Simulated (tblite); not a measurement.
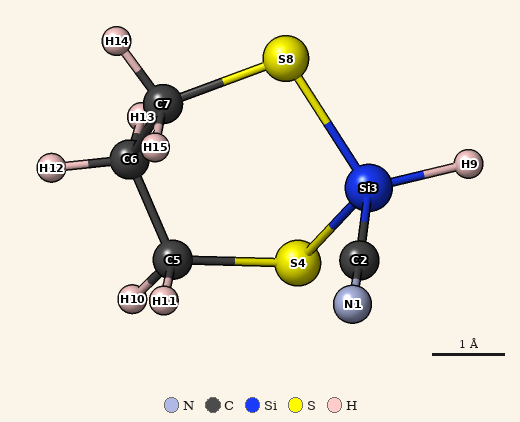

**Figure 1.** The structure as given in the input (ball-and-stick view, seen at a tilt; atoms are numbered from 1 in the order of the input). Bond lengths as drawn: C–C 1.52 to 1.53 Å, C–H 1.09 to 1.11 Å, C–N 1.17 Å, C–S 1.82 to 1.83 Å, C–Si 1.87 Å, H–Si 1.48 Å and S–Si 2.14 to 2.17 Å.

Geometry relaxation of C$_{4}$H$_{7}$NS$_{2}$Si (part 1 of 2)

C$_{4}$H$_{7}$NS$_{2}$Si, computed with GFN2-xTB geometry optimisation, gas phase (tblite 0.8.0).

It belongs to a series of runs on one base structure; here: constitutional isomer.

The program's output:
```
step      E/eV     max force
  0    -633.08574    2.620
  1    -632.95110    8.284
  2    -633.15203    0.448
  3    -633.16269    0.321
  4    -633.18598    0.403
  5    -633.19322    0.305
  6    -633.19964    0.108
  7    -633.20099    0.117
  8    -633.20293    0.133
  9    -633.20504    0.129
 10    -633.20743    0.128
 11    -633.20903    0.142
 12    -633.21019    0.129
 13    -633.21137    0.104
 14    -633.21276    0.108
 15    -633.21402    0.104
 16    -633.21501    0.068
 17    -633.21594    0.080
 18    -633.21704    0.091
 19    -633.21816    0.097
 20    -633.21904    0.070
 21    -633.21970    0.059
 22    -633.22032    0.064
 23    -633.22090    0.070
 24    -633.22129    0.047
 25    -633.22150    0.026
 26    -633.22166    0.031
 27    -633.22187    0.048
 28    -633.22211    0.050
 29    -633.22229    0.034
 30    -633.22241    0.022
 31    -633.22249    0.024
 32    -633.22258    0.029
 33    -633.22265    0.021
 34    -633.22268    0.013
 35    -633.22270    0.013
 36    -633.22271    0.009
```

Trajectory as extended XYZ (Å, eV, eV/Å), 32 of the 37 frames kept, from step=0 to step=36:
```
15
Properties=species:S:1:pos:R:3:forces:R:3 step=0 energy=-633.08574
N     3.4402   -0.0091   -1.2213   -1.7330   0.9710   1.7080
C     2.6924    0.4325   -0.4405    1.6940  -0.9320  -1.5980
Si    1.4869    1.0976    0.8254   -0.2530   0.4790   0.2670
S    -0.1884    2.0256   -0.1881    0.2910   0.3140  -0.0260
C    -0.9890    0.6043   -0.9874   -0.3640  -0.4440  -0.4560
C    -1.5166   -0.4619   -0.0343   -0.1020  -0.0860   0.2370
C    -0.4257   -1.3348    0.5927   -0.5720  -0.1070  -0.1770
S     0.5494   -0.5069    1.8954    0.2040  -0.2710   0.2630
H     2.0775    2.0589    1.7872   -0.2860  -0.5280  -0.5400
H    -1.8391    1.0106   -1.5545    0.2500   0.1370   0.2330
H    -0.3068    0.1642   -1.7308   -0.0130   0.1120   0.2980
H    -2.1663   -1.1296   -0.6128    0.0760   0.0350  -0.0220
H    -2.1586   -0.0144    0.7491    0.4470  -0.0560  -0.2530
H    -0.9027   -2.2014    1.0681    0.1790   0.2610   0.1430
H     0.2424   -1.7276   -0.1700    0.1840   0.1130  -0.0770
15
Properties=species:S:1:pos:R:3:forces:R:3 step=1 energy=-632.95110
N     3.4154    0.0048   -1.1969    4.7830  -2.8760  -5.1080
C     2.7166    0.4192   -0.4634   -5.2160   3.1310   5.6220
Si    1.4833    1.1044    0.8292    0.0360  -0.0110  -0.2660
S    -0.1842    2.0301   -0.1885    0.1620   0.1670  -0.1180
C    -0.9942    0.5979   -0.9939   -0.1460  -0.2380  -0.0280
C    -1.5180   -0.4631   -0.0309   -0.0290  -0.0840  -0.0750
C    -0.4338   -1.3363    0.5901   -0.1550  -0.0170  -0.1570
S     0.5523   -0.5108    1.8992    0.1580  -0.2280   0.1300
H     2.0734    2.0513    1.7795   -0.1750  -0.3430  -0.3610
H    -1.8356    1.0126   -1.5511    0.0640   0.1800   0.1000
H    -0.3070    0.1658   -1.7265    0.0700   0.0180   0.1570
H    -2.1652   -1.1291   -0.6131    0.0220   0.0070  -0.0120
H    -2.1522   -0.0152    0.7455    0.2830   0.0410  -0.0790
H    -0.9001   -2.1977    1.0701    0.0750   0.1050   0.1890
H     0.2450   -1.7260   -0.1711    0.0660   0.1470   0.0030
15
Properties=species:S:1:pos:R:3:forces:R:3 step=2 energy=-633.15203
N     3.4313   -0.0050   -1.2142   -0.3280   0.1450   0.2540
C     2.6988    0.4300   -0.4437    0.1310  -0.0210   0.0080
Si    1.4828    1.1055    0.8287   -0.2200   0.0480  -0.0380
S    -0.1829    2.0315   -0.1891    0.1280   0.1180  -0.1440
C    -0.9957    0.5959   -0.9951   -0.0890  -0.1680   0.0490
C    -1.5184   -0.4637   -0.0306   -0.0100  -0.0760  -0.1220
C    -0.4358   -1.3366    0.5891   -0.0600  -0.0030  -0.1290
S     0.5535   -0.5123    1.9003    0.1450  -0.2120   0.0790
H     2.0720    2.0487    1.7767   -0.1480  -0.2900  -0.3080
H    -1.8347    1.0137   -1.5502    0.0260   0.1840   0.0720
H    -0.3068    0.1661   -1.7252    0.0860  -0.0020   0.1250
H    -2.1649   -1.1289   -0.6132    0.0030  -0.0060  -0.0150
H    -2.1500   -0.0152    0.7445    0.2400   0.0620  -0.0380
H    -0.8994   -2.1967    1.0712    0.0530   0.0730   0.1910
H     0.2457   -1.7251   -0.1713    0.0450   0.1470   0.0150
15
Properties=species:S:1:pos:R:3:forces:R:3 step=3 energy=-633.16269
N     3.4283   -0.0040   -1.2125   -0.2260   0.0880   0.1550
C     2.6987    0.4310   -0.4412    0.0250   0.0320   0.0980
Si    1.4795    1.1067    0.8283   -0.2330  -0.0590  -0.0750
S    -0.1807    2.0336   -0.1912    0.0760   0.0660  -0.1610
C    -0.9974    0.5929   -0.9949   -0.0270  -0.0480   0.0340
C    -1.5187   -0.4649   -0.0322    0.0050  -0.0500  -0.0770
C    -0.4374   -1.3368    0.5870    0.0000  -0.0080  -0.0420
S     0.5558   -0.5158    1.9018    0.1220  -0.1800   0.0170
H     2.0695    2.0438    1.7716   -0.1010  -0.2060  -0.2240
H    -1.8340    1.0165   -1.5488    0.0200   0.1600   0.0630
H    -0.3055    0.1662   -1.7230    0.0800  -0.0130   0.1020
H    -2.1648   -1.1290   -0.6135   -0.0330  -0.0330  -0.0340
H    -2.1460   -0.0144    0.7437    0.1980   0.0640  -0.0150
H    -0.8984   -2.1953    1.0742    0.0450   0.0630   0.1620
H     0.2466   -1.7228   -0.1711    0.0470   0.1220  -0.0030
15
Properties=species:S:1:pos:R:3:forces:R:3 step=5 energy=-633.19322
N     3.4094    0.0019   -1.2023    0.0290  -0.0360  -0.0580
C     2.6942    0.4388   -0.4224   -0.1680   0.0640   0.1490
Si    1.4526    1.1008    0.8208   -0.1670  -0.2520  -0.0430
S    -0.1716    2.0425   -0.2097   -0.1030  -0.0440  -0.1520
C    -1.0014    0.5865   -0.9943    0.1350   0.2210  -0.0480
C    -1.5183   -0.4706   -0.0389    0.0560   0.0510   0.0650
C    -0.4396   -1.3384    0.5820    0.1420  -0.0170   0.1400
S     0.5703   -0.5368    1.9044    0.0210  -0.0380  -0.1160
H     2.0573    2.0193    1.7449    0.0290   0.0630   0.0520
H    -1.8303    1.0346   -1.5407    0.0130   0.0180   0.0040
H    -0.2969    0.1653   -1.7105    0.0270  -0.0300  -0.0210
H    -2.1680   -1.1323   -0.6171   -0.0560  -0.0270  -0.0070
H    -2.1224   -0.0073    0.7413   -0.0060   0.0540   0.0740
H    -0.8925   -2.1871    1.0924    0.0160  -0.0080   0.0060
H     0.2529   -1.7092   -0.1721    0.0320  -0.0200  -0.0440
15
Properties=species:S:1:pos:R:3:forces:R:3 step=6 energy=-633.19964
N     3.4017    0.0041   -1.1982    0.0040  -0.0060  -0.0080
C     2.6901    0.4417   -0.4145   -0.0920  -0.0200   0.0070
Si    1.4387    1.0915    0.8174   -0.0540  -0.0440   0.0660
S    -0.1718    2.0442   -0.2203   -0.0620   0.0070  -0.0700
C    -0.9987    0.5908   -0.9954    0.0650   0.0670  -0.0350
C    -1.5165   -0.4710   -0.0395    0.0540   0.0730   0.0590
C    -0.4358   -1.3393    0.5843    0.0600  -0.0060   0.0290
S     0.5757   -0.5448    1.9020    0.0030  -0.0320  -0.0210
H     2.0541    2.0132    1.7377   -0.0220   0.0150   0.0130
H    -1.8288    1.0410   -1.5380    0.0120  -0.0270  -0.0310
H    -0.2932    0.1641   -1.7072    0.0050  -0.0140  -0.0640
H    -2.1705   -1.1339   -0.6181    0.0250   0.0530   0.0620
H    -2.1150   -0.0033    0.7429   -0.0260   0.0280   0.0570
H    -0.8901   -2.1849    1.0986    0.0170  -0.0320  -0.0400
H     0.2557   -1.7054   -0.1736    0.0110  -0.0630  -0.0260
15
Properties=species:S:1:pos:R:3:forces:R:3 step=7 energy=-633.20099
N     3.4002    0.0045   -1.1973   -0.0170   0.0090   0.0170
C     2.6881    0.4417   -0.4134   -0.0660  -0.0400  -0.0260
Si    1.4355    1.0890    0.8179   -0.0300   0.0240   0.0610
S    -0.1730    2.0445   -0.2233   -0.0200   0.0300  -0.0330
C    -0.9970    0.5929   -0.9961    0.0250  -0.0030  -0.0260
C    -1.5152   -0.4698   -0.0386    0.0460   0.0620   0.0430
C    -0.4340   -1.3396    0.5852    0.0200  -0.0060  -0.0170
S     0.5766   -0.5467    1.9011    0.0060  -0.0400   0.0240
H     2.0533    2.0126    1.7369   -0.0380  -0.0040  -0.0030
H    -1.8284    1.0416   -1.5381    0.0130  -0.0320  -0.0370
H    -0.2925    0.1637   -1.7078    0.0000  -0.0070  -0.0620
H    -2.1706   -1.1333   -0.6173    0.0480   0.0740   0.0770
H    -2.1143   -0.0021    0.7443   -0.0080   0.0230   0.0420
H    -0.8895   -2.1852    1.0989    0.0180  -0.0300  -0.0450
H     0.2564   -1.7058   -0.1742    0.0030  -0.0610  -0.0150
15
Properties=species:S:1:pos:R:3:forces:R:3 step=8 energy=-633.20293
N     3.3981    0.0052   -1.1960   -0.0460   0.0250   0.0460
C     2.6838    0.4407   -0.4126   -0.0420  -0.0530  -0.0490
Si    1.4307    1.0865    0.8198   -0.0080   0.0870   0.0210
S    -0.1750    2.0456   -0.2277    0.0430   0.0530   0.0160
C    -0.9943    0.5954   -0.9977   -0.0260  -0.0810  -0.0120
C    -1.5125   -0.4667   -0.0364    0.0300   0.0340   0.0180
C    -0.4312   -1.3401    0.5860   -0.0260  -0.0070  -0.0650
S     0.5778   -0.5499    1.9007    0.0130  -0.0480   0.0740
H     2.0515    2.0120    1.7361   -0.0490  -0.0150  -0.0090
H    -1.8276    1.0414   -1.5393    0.0120  -0.0370  -0.0420
H    -0.2917    0.1629   -1.7102   -0.0070   0.0030  -0.0470
H    -2.1694   -1.1306   -0.6142    0.0610   0.0860   0.0810
H    -2.1137   -0.0001    0.7470    0.0330   0.0200   0.0180
H    -0.8882   -2.1862    1.0980    0.0170  -0.0210  -0.0480
H     0.2572   -1.7080   -0.1755   -0.0070  -0.0450  -0.0010
15
Properties=species:S:1:pos:R:3:forces:R:3 step=9 energy=-633.20504
N     3.3951    0.0062   -1.1940   -0.0650   0.0310   0.0590
C     2.6774    0.4388   -0.4119   -0.0300  -0.0510  -0.0520
Si    1.4247    1.0848    0.8223    0.0070   0.1080  -0.0260
S    -0.1764    2.0479   -0.2328    0.0900   0.0560   0.0510
C    -0.9915    0.5970   -0.9999   -0.0560  -0.1160   0.0030
C    -1.5086   -0.4625   -0.0333    0.0160   0.0010  -0.0050
C    -0.4283   -1.3408    0.5859   -0.0490  -0.0080  -0.0780
S     0.5796   -0.5547    1.9014    0.0200  -0.0430   0.0930
H     2.0484    2.0110    1.7350   -0.0470  -0.0080   0.0010
H    -1.8263    1.0405   -1.5414    0.0090  -0.0420  -0.0430
H    -0.2909    0.1621   -1.7138   -0.0130   0.0100  -0.0230
H    -2.1670   -1.1259   -0.6092    0.0480   0.0720   0.0640
H    -2.1122    0.0028    0.7506    0.0790   0.0230  -0.0030
H    -0.8864   -2.1878    1.0961    0.0080  -0.0120  -0.0500
H     0.2581   -1.7114   -0.1770   -0.0160  -0.0210   0.0080
15
Properties=species:S:1:pos:R:3:forces:R:3 step=10 energy=-633.20743
N     3.3904    0.0078   -1.1909   -0.0660   0.0220   0.0500
C     2.6677    0.4360   -0.4111   -0.0290  -0.0340  -0.0350
Si    1.4167    1.0841    0.8247    0.0170   0.0820  -0.0570
S    -0.1766    2.0517   -0.2386    0.1020   0.0330   0.0610
C    -0.9888    0.5974   -1.0027   -0.0550  -0.0920   0.0170
C    -1.5034   -0.4572   -0.0294    0.0040  -0.0320  -0.0240
C    -0.4254   -1.3420    0.5847   -0.0410  -0.0070  -0.0510
S     0.5824   -0.5617    1.9039    0.0240  -0.0180   0.0690
H     2.0436    2.0097    1.7335   -0.0360   0.0130   0.0250
H    -1.8245    1.0386   -1.5447    0.0010  -0.0460  -0.0370
H    -0.2900    0.1611   -1.7186   -0.0170   0.0130   0.0090
H    -2.1633   -1.1189   -0.6018    0.0020   0.0300   0.0250
H    -2.1084    0.0070    0.7550    0.1230   0.0340  -0.0150
H    -0.8839   -2.1899    1.0929   -0.0110  -0.0070  -0.0490
H     0.2591   -1.7159   -0.1789   -0.0190   0.0100   0.0100
15
Properties=species:S:1:pos:R:3:forces:R:3 step=12 energy=-633.21019
N     3.3827    0.0098   -1.1862   -0.0200  -0.0190  -0.0120
C     2.6538    0.4322   -0.4100   -0.0380   0.0040   0.0080
Si    1.4078    1.0858    0.8255    0.0220  -0.0110   0.0040
S    -0.1730    2.0570   -0.2437    0.0110  -0.0260   0.0030
C    -0.9873    0.5954   -1.0053    0.0100   0.0270   0.0110
C    -1.4969   -0.4526   -0.0259    0.0020  -0.0340  -0.0220
C    -0.4230   -1.3437    0.5823    0.0180  -0.0040   0.0280
S     0.5870   -0.5704    1.9086    0.0100   0.0300  -0.0310
H     2.0362    2.0088    1.7331   -0.0170   0.0380   0.0490
H    -1.8223    1.0344   -1.5501   -0.0090  -0.0400  -0.0130
H    -0.2895    0.1605   -1.7232   -0.0040   0.0030   0.0320
H    -2.1604   -1.1104   -0.5928   -0.0710  -0.0360  -0.0240
H    -2.0972    0.0141    0.7598    0.1200   0.0480   0.0050
H    -0.8819   -2.1927    1.0870   -0.0360  -0.0120  -0.0330
H     0.2597   -1.7201   -0.1810    0.0000   0.0320  -0.0050
15
Properties=species:S:1:pos:R:3:forces:R:3 step=13 energy=-633.21137
N     3.3788    0.0101   -1.1844    0.0000  -0.0370  -0.0400
C     2.6476    0.4306   -0.4098   -0.0270   0.0150   0.0170
Si    1.4055    1.0868    0.8256    0.0210  -0.0380   0.0520
S    -0.1707    2.0585   -0.2449   -0.0440  -0.0410  -0.0290
C    -0.9869    0.5946   -1.0058    0.0370   0.0610  -0.0030
C    -1.4945   -0.4521   -0.0254    0.0010  -0.0170  -0.0140
C    -0.4220   -1.3445    0.5817    0.0340  -0.0050   0.0390
S     0.5891   -0.5728    1.9100   -0.0050   0.0380  -0.0650
H     2.0328    2.0096    1.7344   -0.0140   0.0370   0.0460
H    -1.8218    1.0314   -1.5527   -0.0100  -0.0280   0.0030
H    -0.2896    0.1605   -1.7239    0.0140  -0.0040   0.0270
H    -2.1612   -1.1081   -0.5900   -0.0790  -0.0420  -0.0220
H    -2.0889    0.0182    0.7615    0.0900   0.0470   0.0210
H    -0.8823   -2.1942    1.0836   -0.0350  -0.0130  -0.0190
H     0.2598   -1.7207   -0.1818    0.0170   0.0300  -0.0130
15
Properties=species:S:1:pos:R:3:forces:R:3 step=14 energy=-633.21276
N     3.3738    0.0100   -1.1827    0.0070  -0.0490  -0.0570
C     2.6400    0.4286   -0.4098    0.0020   0.0210   0.0160
Si    1.4032    1.0877    0.8268    0.0150  -0.0420   0.0860
S    -0.1685    2.0595   -0.2468   -0.0860  -0.0450  -0.0480
C    -0.9860    0.5944   -1.0065    0.0470   0.0580  -0.0190
C    -1.4916   -0.4518   -0.0252   -0.0040   0.0040  -0.0040
C    -0.4203   -1.3455    0.5815    0.0300  -0.0080   0.0220
S     0.5914   -0.5750    1.9107   -0.0230   0.0300  -0.0760
H     2.0282    2.0113    1.7371   -0.0140   0.0290   0.0370
H    -1.8214    1.0271   -1.5559   -0.0080  -0.0100   0.0190
H    -0.2894    0.1604   -1.7243    0.0380  -0.0120   0.0140
H    -2.1637   -1.1058   -0.5868   -0.0660  -0.0280  -0.0020
H    -2.0769    0.0242    0.7641    0.0480   0.0380   0.0330
H    -0.8835   -2.1962    1.0790   -0.0230  -0.0090  -0.0010
H     0.2602   -1.7209   -0.1830    0.0370   0.0230  -0.0190
15
Properties=species:S:1:pos:R:3:forces:R:3 step=15 energy=-633.21402
N     3.3685    0.0092   -1.1817   -0.0040  -0.0490  -0.0550
C     2.6327    0.4268   -0.4099    0.0370   0.0220   0.0090
Si    1.4012    1.0881    0.8295    0.0060  -0.0190   0.0760
S    -0.1678    2.0599   -0.2494   -0.0890  -0.0360  -0.0390
C    -0.9843    0.5949   -1.0074    0.0340   0.0160  -0.0310
C    -1.4888   -0.4514   -0.0251   -0.0080   0.0200   0.0030
C    -0.4181   -1.3467    0.5813    0.0080  -0.0110  -0.0170
S     0.5933   -0.5768    1.9102   -0.0390   0.0080  -0.0550
H     2.0234    2.0137    1.7405   -0.0160   0.0180   0.0270
H    -1.8211    1.0226   -1.5588   -0.0040   0.0080   0.0280
H    -0.2885    0.1601   -1.7246    0.0590  -0.0170  -0.0010
H    -2.1671   -1.1038   -0.5834   -0.0380   0.0010   0.0270
H    -2.0642    0.0308    0.7672    0.0110   0.0230   0.0340
H    -0.8849   -2.1984    1.0742   -0.0030   0.0010   0.0130
H     0.2612   -1.7208   -0.1845    0.0490   0.0150  -0.0190
15
Properties=species:S:1:pos:R:3:forces:R:3 step=16 energy=-633.21501
N     3.3639    0.0077   -1.1817   -0.0250  -0.0410  -0.0400
C     2.6279    0.4256   -0.4100    0.0600   0.0210   0.0050
Si    1.3997    1.0882    0.8327   -0.0020   0.0120   0.0300
S    -0.1688    2.0596   -0.2520   -0.0570  -0.0200  -0.0090
C    -0.9824    0.5954   -1.0088    0.0090  -0.0360  -0.0330
C    -1.4867   -0.4507   -0.0250   -0.0100   0.0230   0.0060
C    -0.4164   -1.3479    0.5806   -0.0160  -0.0110  -0.0530
S     0.5941   -0.5782    1.9090   -0.0460  -0.0150  -0.0190
H     2.0193    2.0159    1.7437   -0.0180   0.0090   0.0200
H    -1.8209    1.0191   -1.5606    0.0010   0.0180   0.0250
H    -0.2866    0.1595   -1.7250    0.0650  -0.0180  -0.0110
H    -2.1704   -1.1021   -0.5800   -0.0140   0.0290   0.0500
H    -2.0540    0.0365    0.7704   -0.0100   0.0090   0.0260
H    -0.8861   -2.2001    1.0707    0.0160   0.0100   0.0170
H     0.2630   -1.7205   -0.1860    0.0470   0.0090  -0.0150
15
Properties=species:S:1:pos:R:3:forces:R:3 step=17 energy=-633.21594
N     3.3595    0.0056   -1.1825   -0.0470  -0.0280  -0.0190
C     2.6249    0.4251   -0.4099    0.0680   0.0210   0.0060
Si    1.3982    1.0883    0.8360   -0.0050   0.0370  -0.0250
S    -0.1708    2.0588   -0.2545   -0.0110  -0.0040   0.0260
C    -0.9805    0.5952   -1.0107   -0.0130  -0.0740  -0.0270
C    -1.4850   -0.4496   -0.0247   -0.0080   0.0160   0.0060
C    -0.4152   -1.3492    0.5791   -0.0280  -0.0070  -0.0690
S     0.5937   -0.5797    1.9075   -0.0440  -0.0290   0.0150
H     2.0154    2.0181    1.7470   -0.0200   0.0020   0.0150
H    -1.8207    1.0166   -1.5616    0.0080   0.0200   0.0120
H    -0.2837    0.1586   -1.7255    0.0560  -0.0170  -0.0150
H    -2.1736   -1.1000   -0.5761   -0.0010   0.0480   0.0630
H    -2.0454    0.0415    0.7736   -0.0190  -0.0030   0.0110
H    -0.8868   -2.2014    1.0680    0.0300   0.0150   0.0110
H     0.2655   -1.7200   -0.1876    0.0350   0.0040  -0.0100
15
Properties=species:S:1:pos:R:3:forces:R:3 step=19 energy=-633.21816
N     3.3461   -0.0016   -1.1862   -0.0720  -0.0050   0.0160
C     2.6214    0.4259   -0.4082    0.0490   0.0240   0.0190
Si    1.3945    1.0905    0.8418   -0.0010   0.0350  -0.0900
S    -0.1760    2.0566   -0.2587    0.0620   0.0110   0.0660
C    -0.9765    0.5909   -1.0167   -0.0210  -0.0580   0.0050
C    -1.4815   -0.4464   -0.0235    0.0000  -0.0100   0.0060
C    -0.4134   -1.3524    0.5719   -0.0040   0.0070  -0.0270
S     0.5904   -0.5847    1.9044   -0.0090  -0.0060   0.0410
H     2.0048    2.0232    1.7556   -0.0270  -0.0150   0.0000
H    -1.8195    1.0116   -1.5636    0.0270   0.0040  -0.0310
H    -0.2734    0.1553   -1.7273    0.0020  -0.0110  -0.0060
H    -2.1822   -1.0925   -0.5632   -0.0180   0.0440   0.0490
H    -2.0259    0.0534    0.7818   -0.0200  -0.0200  -0.0220
H    -0.8864   -2.2034    1.0621    0.0430   0.0040  -0.0180
H     0.2733   -1.7184   -0.1923   -0.0120  -0.0050  -0.0080
15
Properties=species:S:1:pos:R:3:forces:R:3 step=20 energy=-633.21904
N     3.3390   -0.0051   -1.1879   -0.0600  -0.0050   0.0130
C     2.6209    0.4272   -0.4065    0.0290   0.0240   0.0250
Si    1.3929    1.0922    0.8424    0.0040   0.0070  -0.0590
S    -0.1770    2.0558   -0.2590    0.0520   0.0050   0.0470
C    -0.9752    0.5878   -1.0192   -0.0020  -0.0080   0.0180
C    -1.4801   -0.4452   -0.0228    0.0030  -0.0140   0.0050
C    -0.4127   -1.3537    0.5683    0.0200   0.0130   0.0130
S     0.5887   -0.5870    1.9039    0.0120   0.0230   0.0200
H     1.9995    2.0249    1.7592   -0.0280  -0.0210  -0.0070
H    -1.8183    1.0096   -1.5650    0.0350  -0.0060  -0.0430
H    -0.2689    0.1536   -1.7282   -0.0240  -0.0100   0.0040
H    -2.1865   -1.0883   -0.5565   -0.0360   0.0230   0.0280
H    -2.0181    0.0580    0.7849   -0.0180  -0.0190  -0.0250
H    -0.8852   -2.2042    1.0592    0.0390  -0.0100  -0.0280
H     0.2766   -1.7178   -0.1946   -0.0270  -0.0050  -0.0110
```

Run time: the GFN2-xTB geometry optimisation behind this (15 atoms in its input) took 1.3 s of wall time on one thread of Intel Xeon at 2.5 GHz, with a peak memory of 0.18 GiB. The host was shared with other jobs, which can slow a run.
